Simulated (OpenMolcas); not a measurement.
## Single-point calculation of SiH$_{3}$ (charge +1)

The run: single-point calculation of SiH$_{3}$, charge +1. Method and program: HF/STO-3G, RHF (OpenMolcas 26.06).

The geometry is that of the parent species in another charge or spin state. The geometry comes from this level: GFN2-xTB.

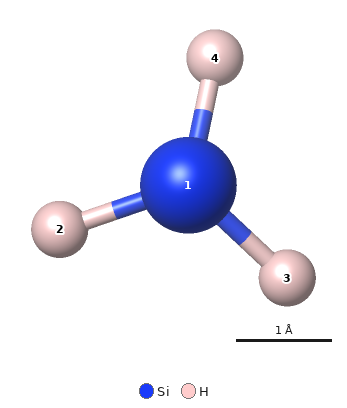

*The structure (ball-and-stick view, seen on its broad side; atoms are numbered from 1 in the order of the input).*

Bond lengths as drawn: H–Si 1.45 Å.

Results in brief:

```csv
quantity,value
outcome,converged
total energy,−287.069985 hartree
basis functions,12
HOMO,−20.36 eV
LUMO,−4.79 eV
hardware,"1 thread of Arm Neoverse V1, 24 GiB of memory available, shared host"
wall time,1.5 s
peak memory,0.37 GiB
```

Input:
```
* H3Si Hartree-Fock
>>> EXPORT MOLCAS_PRINT=2

&gateway
 baslib=$CurrDir
 coord
 4
 bohr
 Si     0.39034183    -0.03571582    -0.21748858
 H      1.10947711     1.25058295     2.08935679
 H     -0.36842101    -2.64862124     0.08199522
 H     -1.13139793     1.43375411    -1.95386343
 basis=STO-3G
 group=NoSym

&seward

&scf
 charge=1
 prorbitals=1 1
```

Command:
```bash
export MOLCAS_MEM=1860
pymolcas step1.inp > step1.log
```

What the program printed:
```
--- Start Module: gateway ---

                                              &GATEWAY

                       available to each process: 1.9 GB of memory, 1 thread

 Basis Set     1 Label: SI.STO-3G
 Basis set is read from library:.
 basistype.tbl is not found

 Basis Set     2 Label: H.STO-3G
 Basis set is read from library:.
 basistype.tbl is not found

++    Symmetry information:
      ---------------------

                    Character Table for C1

                             E
                    a        1  x, y, xy, Rz, z, xz, Ry, yz, Rx, I
--

++    Basis set information:
      ----------------------

      Basis set label: SI.STO-3G.........

      Electronic valence basis set:
      ------------------
      Associated Effective Charge  14.000000 au
      Associated Actual Charge     14.000000 au
      Nuclear Model: Point charge

      Shell  nPrim  nBasis  Cartesian Spherical Contaminant
         s       9       3        X
         p       6       2        X

      Basis set label: H.STO-3G.........

      Electronic valence basis set:
      ------------------
      Associated Effective Charge   1.000000 au
      Associated Actual Charge      1.000000 au
      Nuclear Model: Point charge

      Shell  nPrim  nBasis  Cartesian Spherical Contaminant
         s       3       1        X
--

++    Molecular structure info:
      -------------------------

                    ************************************************
                    **** Cartesian Coordinates / bohr, angstrom ****
                    ************************************************

     Center  Label                x              y              z                     x              y              z
        1      SI1              0.390342      -0.035716      -0.217489              0.206560      -0.018900      -0.115090
        2      H2               1.109477       1.250583       2.089357              0.587110       0.661780       1.105640
        3      H3              -0.368421      -2.648621       0.081995             -0.194960      -1.401590       0.043390
        4      H4              -1.131398       1.433754      -1.953863             -0.598710       0.758710      -1.033940

                    ***************************************
                    *    InterNuclear Distances / bohr    *
                    ***************************************

               1 SI1           2 H2            3 H3            4 H4
    1 SI1      0.000000
    2 H2       2.737381        0.000000
    3 H3       2.737277        4.627902        0.000000
    4 H4       2.736792        4.626305        4.625218        0.000000

                    *******************************************
                    *    InterNuclear Distances / angstrom    *
                    *******************************************

               1 SI1           2 H2            3 H3            4 H4
    1 SI1      0.000000
    2 H2       1.448560        0.000000
    3 H3       1.448505        2.448980        0.000000
    4 H4       1.448248        2.448135        2.447560        0.000000

                    **************************************
                    *    Valence Bond Angles / degree    *
                    **************************************
                          Atom centers                 Phi
                      2 H2       1 SI1      3 H3       115.41
                      2 H2       1 SI1      4 H4       115.37
                      3 H3       1 SI1      4 H4       115.33
--

            Nuclear Potential Energy             15.99286864 au

--- Stop Module: gateway /rc=_RC_ALL_IS_WELL_ ---

--- Start Module: seward ---

                                              &SEWARD

                       available to each process: 1.9 GB of memory, 1 thread

               SEWARD will generate:
                  Multipole Moment integrals up to order  2
                  Kinetic Energy integrals
                  Nuclear Attraction integrals (point charge)
                  One-Electron Hamiltonian integrals
                  Velocity integrals
                  Orbital angular momentum around (  0.3396  -0.0311  -0.1892 )
                  Velocity quadrupole around (  0.3396  -0.0311  -0.1892 )
                  Two-Electron Repulsion integrals

                   Integrals are discarded if absolute value <: 1.00E-14
                   Integral cutoff threshold is set to       <: 1.00E-16

            Nuclear Potential Energy             15.99286864 au

      Basis set specifications :
      Symmetry species         a
      Basis functions           12

--- Stop Module: seward /rc=_RC_ALL_IS_WELL_ ---

--- Start Module: scf ---

                                                &SCF

                       available to each process: 1.9 GB of memory, 1 thread

++    Input section:
      --------------

      Header of the integral files:

      Cartesian coordinates in angstrom:
      -----------------------------------------------------
      No.  Label        X            Y            Z
      -----------------------------------------------------
       1   SI1        0.20656000  -0.01890000  -0.11509000
       2   H2         0.58711000   0.66178000   1.10564000
       3   H3        -0.19496000  -1.40159000   0.04339000
       4   H4        -0.59871000   0.75871000  -1.03394000
      -----------------------------------------------------
      Nuclear repulsion energy =   15.99286864
--

++    Orbital specifications:
      -----------------------

      Symmetry species               1
                                     a
      Frozen orbitals                0
      Aufbau                         8
      Start temperature = 0.500
      End temperature   = 0.010
      Temperature Factor= 0.460
      Deleted orbitals               0
      Total number of orbitals      12
      Number of basis functions     12
--

      Molecular charge                           1.000

++    Optimization specifications:
      ----------------------------

      SCF Algorithm: Conventional
      Minimized density differences are used
      Number of density matrices in core                 5
      Maximum number of NDDO SCF iterations            400
      Maximum number of HF SCF iterations              400
      Threshold for SCF energy change             1.00E-09
      Threshold for density matrix                1.00E-04
      Threshold for Fock matrix                   1.50E-04
      Threshold for linear dependence             1.00E-09
      Threshold at which DIIS is turned on        1.50E-01
      Maximum depth in the DIIS procedure                5
      Maximum depth in the BFGS Hessian update          30
      Threshold at which QNR/C2DIIS is turned on  7.50E-02
      Threshold for Norm(delta) (QNR/C2DIIS)      1.00E-03
      All orbitals punched on: SCFORB
--

      Input vectors read from INPORB
      Orbital file label: *Guess orbitals

++ Convergence information
                                   SCF        iterations: Energy and convergence statistics

Iter     Tot. SCF        One-elec.       Two-elec.     Energy      Max Dij or  Max Fij      DNorm      TNorm      AccCon     Time
         Energy          Energy          Energy        Change      Delta Norm                                                in Sec.
   1  -284.982492088  -425.151086162   124.175725435   0.00E+00    6.67E-02*   2.95E-01*    6.15E+00   5.28E+01   None         0.
   2  -286.061131034  -425.452229755   123.398230082  -1.08E+00*   8.12E-03*   9.16E-03*    2.40E+00   5.27E+01   EDIIS        0.
   3  -286.833233232  -425.197734743   122.371632873  -7.72E-01*   3.74E-02*   2.04E-02*    8.19E-01   5.25E+01   EDIIS        0.
   4  -287.057013223  -425.074277068   122.024395207  -2.24E-01*   3.56E-02*   1.81E-02*    3.87E-01   5.24E+01   EDIIS        0.
   5  -287.069944874  -425.307623208   122.244809695  -1.29E-02*   3.61E-03*   2.28E-03*    1.09E-01   5.24E+01   EDIIS        0.
   6  -287.069983614  -425.314079344   122.251227092  -3.87E-05*   1.02E-03*   5.89E-04*    9.80E-03   5.24E+01   EDIIS        0.

       Fermi aufbau procedure completed!
      nOcc=    8

   7  -287.069984753  -425.313540245   122.250686854  -1.14E-06*   5.16E-05    1.71E-04*    5.24E-04   5.24E+01   c2DIIS       0.
   8  -287.069984811  -425.313445126   122.250591677  -5.78E-08*   8.84E-06    5.41E-06     5.32E-05   5.24E+01   QNRc2DIIS    0.
   9  -287.069984811  -425.313447847   122.250594397  -1.93E-10    3.43E-06    1.50E-06     4.27E-06   5.24E+01   QNRc2DIIS    0.

       Convergence after   9 Iterations
--

 *****************************************************************************************************************************
 *                                             SCF/KS-DFT Program, Final results                                             *
 *                                                       Final Results                                                       *
 *****************************************************************************************************************************

::    Total SCF energy                               -287.0699848110
      One-electron energy                            -425.3134478465
      Two-electron energy                             122.2505943975
      Nuclear repulsion energy                         15.9928686381
      Kinetic energy (interpolated)                   282.2490083665
      Virial theorem                                    1.0170805789
      Total spin, S(S+1)                                0.0000000000
      Total spin, S                                     0.0000000000
      Max non-diagonal density matrix element           0.0000051409
      Max non-diagonal Fock matrix element              0.0000005768

      All orbitals with orbital energies smaller than  E(LUMO)+0.5 are printed

++    Molecular orbitals:
      -------------------

      Title: SCF orbitals

      Molecular orbitals for symmetry species 1: a

          Orbital            1         2         3         4         5         6         7         8         9        10
          Energy          -68.3938   -6.3662   -4.3893   -4.3892   -4.3892   -0.9823   -0.7482   -0.7481   -0.1760    0.1729
          Occ. No.          2.0000    2.0000    2.0000    2.0000    2.0000    2.0000    2.0000    2.0000    0.0000    0.0000

          Orbital           11        12
          Energy            0.2642    0.2645
          Occ. No.          0.0000    0.0000

--

++    Molecular charges:
      ------------------

      Mulliken charges per centre and basis function type
      ---------------------------------------------------

                SI1     H2      H3      H4
      1s       5.2825  0.9972  0.9973  0.9974
      2px      2.2140  0.0000  0.0000  0.0000
      2pz      2.6579  0.0000  0.0000  0.0000
      2py      2.8537  0.0000  0.0000  0.0000
      Total   13.0082  0.9972  0.9973  0.9974

      N-E      0.9918  0.0028  0.0027  0.0026

      Total electronic charge=   16.000000

      Total            charge=    1.000000
--

++    Molecular properties:
      ---------------------

      Charge (e):
                      =    1.0000
      Dipole Moment (debye):
      Origin of the operator (angstrom)=    0.1797   -0.0164   -0.1001
                   X=  7.4933E-01               Y= -6.8753E-02               Z= -4.1675E-01           Total=  8.6018E-01
      Center of Charge (angstrom)
                     X=    0.33570491               Y=   -0.03075614               Z=   -0.18688914
      Quadrupole Moment (debye*angstrom):
      Origin of the operator (angstrom)=    0.1797   -0.0164   -0.1001
                  XX= -9.4256E+00              XY= -1.5150E-01              XZ= -9.2909E-01              YY= -1.1075E+01
                  YZ=  8.6230E-02              ZZ= -1.0570E+01
      In traceless form (debye*angstrom)
                  XX=  1.3968E+00              XY= -2.2724E-01              XZ= -1.3936E+00              YY= -1.0770E+00
                  YZ=  1.2935E-01              ZZ= -3.1981E-01
--

--- Stop Module: scf /rc=_RC_ALL_IS_WELL_ ---

.##################.
.# Happy landing! #.
.##################.

    Timing: Wall=1.32 User=1.01 System=0.31
```

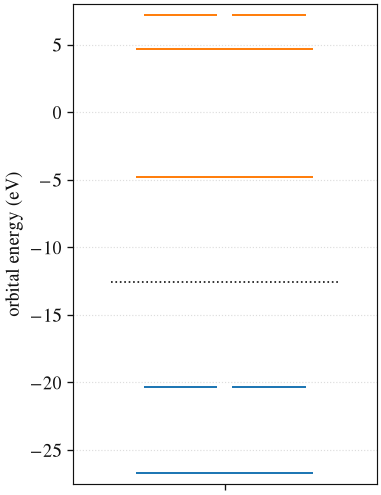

*Orbital energies near the frontier; the dotted line parts filled from empty levels, and levels within 0.02 eV of each other stand side by side.*

Highest filled −20.36 eV, lowest empty −4.79 eV, 15.57 eV apart.

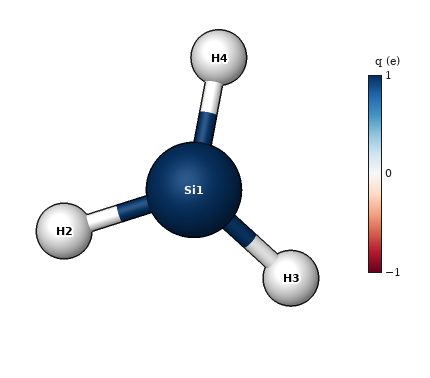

*Mulliken charges, as the colour of each atom (ball-and-stick view, seen on its broad side; atoms are numbered from 1 in the order of the input).*

By element: Si +0.99 and H 0.00 e.
